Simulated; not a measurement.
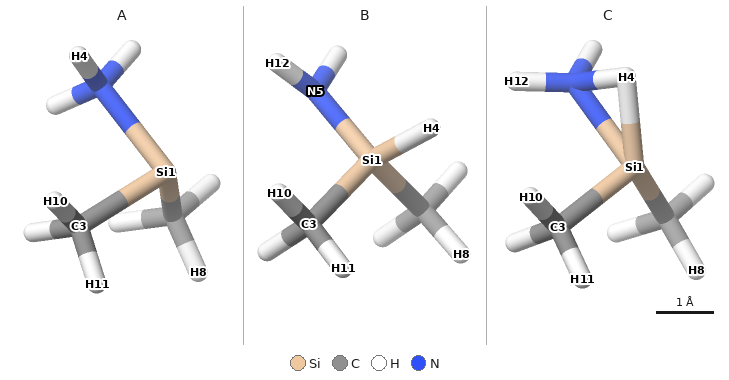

Three geometries of C$_{2}$H$_{9}$NSi: a saddle point and the two minima that it joins, in shuffled order. Style: stick. Shown from a free direction. Sticks join atoms that are closer than about 1.2 times the sum of their covalent radii (a little more with hydrogen).

Stationary points at PBE0-D4/def2-TZVP, single-point energies with CCSD(T)/CBS, B2PLYP, CAM-B3LYP-D4, PBE-QIDH (def2-TZVPP where no basis is named). The energies are electronic, without zero-point or thermal terms, and both ends are the minima reached downhill from the saddle, with any fragments still in contact. CCSD(T)/CBS stands for a frozen-core estimate: MP2 correlation extrapolated from def2-TZVPP and def2-QZVPP, CCSD(T) minus MP2 from the smaller set.

### Which frame is the transition state, what reaction does it lead through, and what barrier is to be expected?

Frame C is the saddle point. From A over the saddle to B, a bond forms: H–Si (2.56 → 1.64 → 1.50 Å). A bond breaks: H–N (1.01 → 1.34 → 2.71 Å). Bonds that stay but change much: N–Si (2.03 → 1.91 → 1.73 Å). The saddle has one imaginary mode, 1533i cm⁻¹. With CCSD(T)/CBS the barrier is 135.1 kJ/mol from A and 324.0 kJ/mol from B, and B lies 188.8 kJ/mol below A.

```csv
level,barrier from A (kJ/mol),barrier from B (kJ/mol),B less A (kJ/mol)
CCSD(T)/CBS,135.1,324.0,−188.8
B2PLYP,130.2,321.6,−191.4
CAM-B3LYP-D4,133.2,327.6,−194.4
PBE-QIDH,134.3,328.9,−194.6
```

Against CCSD(T)/CBS, PBE-QIDH comes closest on the barrier from A (−0.8 kJ/mol) and B2PLYP misses most (−4.9 kJ/mol).

Time and hardware: 12 of the runs behind this (inputs of 13 atoms) took 2.9 s to 2.7 min of wall time each (median 6.3 s), on 4 threads of Arm Neoverse V1. Among them: CAM-B3LYP-D4/def2-TZVPP (3 runs), 2.9 to 3.7 s each; PBE0-D4/def2-TZVP vibrational analysis (3 runs), 2.3 to 2.7 min each. The times give a sense of scale, and aren't a controlled comparison. The hosts were shared, so the times are rough. The program was a development build.
